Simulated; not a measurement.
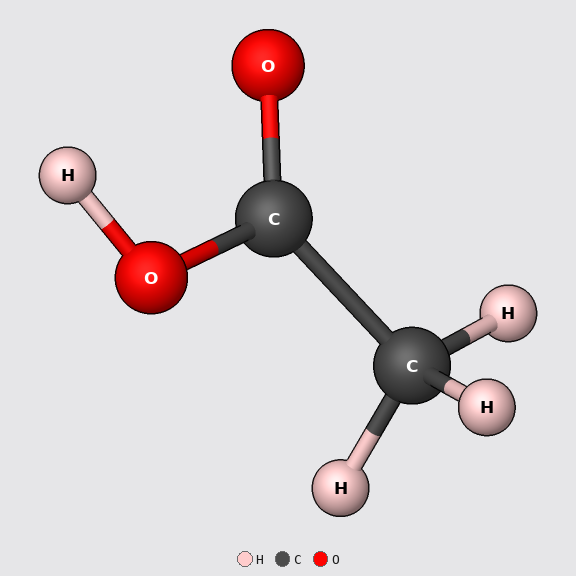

Harmonic vibrations computed with RKS PBE0-D4/def2-TZVP at a stationary point of the same level.

Minimum or transition state?

A minimum: no imaginary frequency, and the lowest mode lies at 74 cm⁻¹.

List the wavenumbers.

18 modes: 74, 425, 551, 592, 678, 882, 1000, 1066, 1217, 1346, 1415, 1462, 1468, 1855, 3075, 3144, 3194, 3787 cm⁻¹.

Run time: the PBE0-D4/def2-TZVP vibrational analysis behind this (8 atoms in its input) took 57 s of wall time on 4 threads of Intel Xeon Platinum 8259CL. The host was shared, and the program was a development build.
